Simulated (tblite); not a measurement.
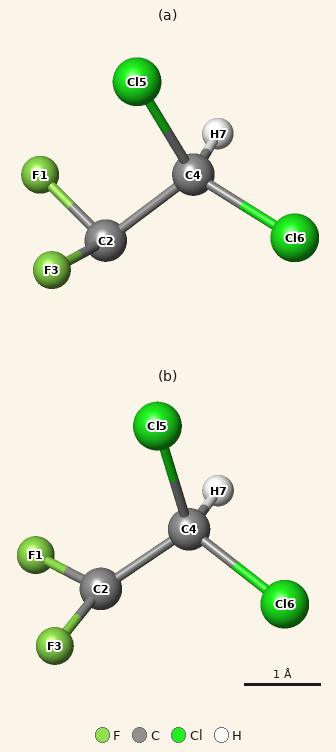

The structure of C$_{2}$HCl$_{2}$F$_{2}$ (multiplicity 2) before (top) and after (bottom) a relaxation, at one scale.

A ball-and-stick model, seen at a tilt.

Method: GFN2-xTB geometry optimisation, gas phase in tblite 0.8.0. 

### Describe what moved and what it gained.

The atom that moves furthest after the best rigid fit is Cl5 (0.37 Å). Largest moves by element: Cl 0.37 Å, F 0.30 Å, C 0.22 Å, H 0.06 Å. Among the contacts that change: C2–F3 1.405 → 1.324 Å, C2–C4 1.518 → 1.446 Å, C4–Cl5 1.807 → 1.873 Å, F1–C2 1.391 → 1.330 Å. Bond angles that change, for instance: F1–C2–C4 104.6° → 119.4°, F3–C2–C4 108.2° → 122.2°, F1–C2–F3 103.6° → 110.9°. Over 24 geometry steps the energy falls by 0.562 eV.

The GFN2-xTB geometry optimisation behind this (7 atoms in its input) took 0.1 s of wall time on one thread of Arm Neoverse V2, with a peak memory of 0.18 GiB. The host was shared with other jobs, which can slow a run.
